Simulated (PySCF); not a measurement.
## Electronic structure of C₅H₁₀N₂O₂ (SMILES CNC(=O)[C@H](C)C(N)=O) in real space

```xyz
19

C     2.8127    0.3684   -0.2277
N     1.4070    0.0499   -0.2368
C     0.6616    0.0517    0.8783
O     1.0873    0.2431    1.9986
C    -0.8221   -0.2724    0.6273
C    -0.9632   -1.7290    0.1720
C    -1.3792    0.6534   -0.4384
N    -2.4101    1.4296   -0.0497
O    -0.9336    0.6938   -1.5698
H     3.0017    1.3215   -0.7258
H     3.1317    0.4357    0.8113
H     3.3792   -0.4157   -0.7326
H     0.9205    0.0581   -1.1264
H    -1.3433   -0.1315    1.5775
H    -0.4731   -2.3910    0.8816
H    -0.5125   -1.8648   -0.8079
H    -2.0150   -2.0018    0.1094
H    -2.8040    2.0790   -0.7116
H    -2.7554    1.4314    0.8930
```

Geometry: GFN2-xTB.

All numbers below come from PBE0/pcSseg-1, SCF density, gas phase, non-relativistic (PySCF).

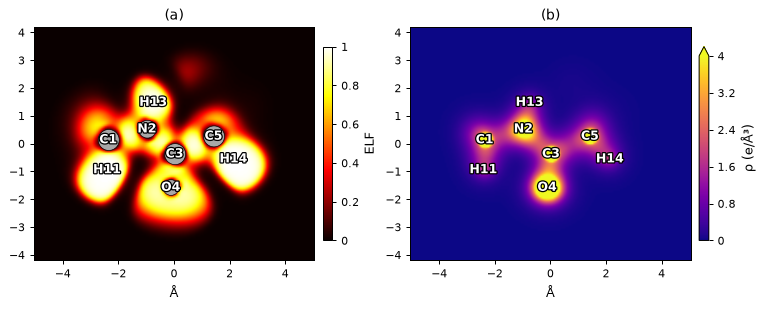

Figure 1. (a) ELF; (b) total electron density on the plane of atoms C1, N2 and C3. Grey discs cover the atomic cores in the ELF map.

> Read the bonding off the picture.

The plane passes through C, N, O and H nuclei.
C–O (1.21 Å): the density is about 3.2 e/Å³ at the midpoint; the ELF peaks at about 0.85 between the atoms: a multiple bond.
C–N (1.34 Å): the density is about 2.4 e/Å³ at the midpoint; the ELF peaks at about 0.90 between the atoms (a covalent bond).
C–C (1.54 Å): ρ is about 1.6 e/Å³ halfway; the ELF peaks at about 0.95 between the atoms; localised, covalent bonding.
N–H (1.01 Å): the density is about 2.9 e/Å³ at the midpoint; the ELF climbs to about 1 towards the hydrogen, as it does in any bond to H (an ordinary covalent bond to hydrogen).
C–N (1.44 Å): ρ is about 1.9 e/Å³ halfway; the ELF peaks at about 0.95 between the atoms, as expected for localised, covalent bonding.
The ELF also peaks beside O4, away from the bonds: lone-pair regions.

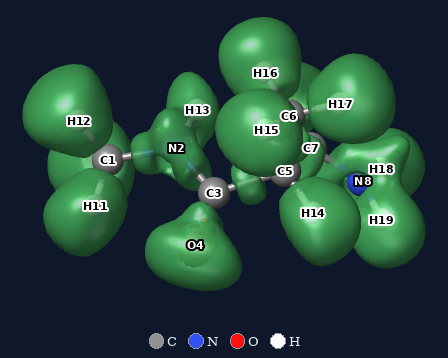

Figure 2. Isosurface of the electron localisation function at 0.75 (green), seen from one side. Core shells and regions of very low density are left out.

> Identify the bonds, lone pairs and shells in this picture.

The surface consists of three regions between bonded C–C atoms (shared pairs), seven regions around hydrogen nuclei, two regions on O in which the atom's valence shell and bonds are merged and two joined regions spread over several atoms (H, N), in which their bonds and any lone pairs are merged.

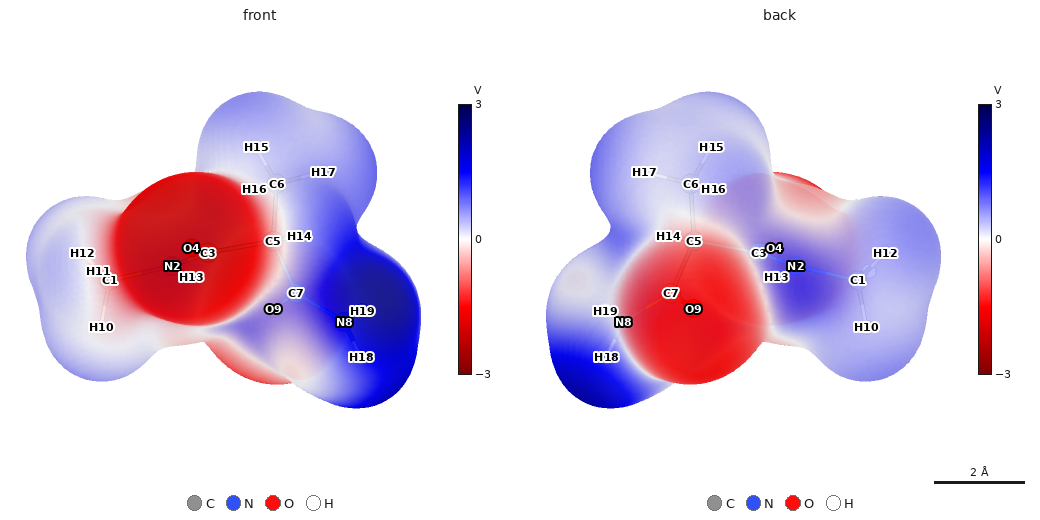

Figure 3. The molecular electrostatic potential painted on the density surface at 0.002 e/bohr³, seen from the front and from behind; the colour scale runs from red (negative) to blue (positive).

> Describe the electrostatic potential map.

The most negative region (about −2.1 V) lies over O4, the most positive (about +2.4 V) over H19. O4 is a likely acceptor of a hydrogen bond.

> How polar is the molecule by this calculation?

Its dipole moment is 2.67 D.

Time and hardware: the PBE0/pcSseg-1 NMR shielding run behind this (19 atoms in its input) took 62 s of wall time on one thread of Arm Neoverse V1, with a peak memory of 0.9 GiB. The host was shared, so the time is rough.
